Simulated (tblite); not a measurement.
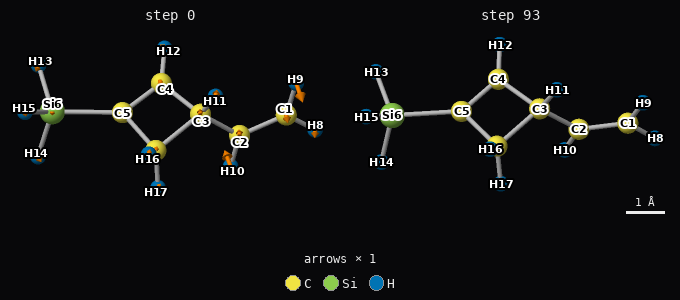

The structure of C$_{6}$H$_{10}$Si before (left) and after (right) a relaxation, at one scale. The orange arrows give the displacements, at their true length.

Style: ball-and-stick. Shown at a tilt.

Computed with GFN2-xTB geometry optimisation, gas phase (tblite 0.8.0). 

**Summarise the run.**

The energy falls by 14.1 kJ/mol in 93 geometry steps. The largest move after the best rigid fit is that of an H atom, 0.63 Å. By element the largest moves are H 0.63 Å, C 0.24 Å, Si 0.10 Å. Near-neighbour distances that change, for instance: C–C 1.355 → 1.321 Å, H–Si 1.496 → 1.463 Å, C–Si 1.890 → 1.869 Å, C–H 1.092 → 1.076 Å. Among the angles between lasting bonds that change: C–C–C 119.5° → 124.6°, C–C–H 119.9° → 114.9°, C–C–H 113.9° → 110.6°. Among other motions, torsion angles change about C–C by about 25°. The run took 1 s on 1 thread of Arm Neoverse N1 (shared host).
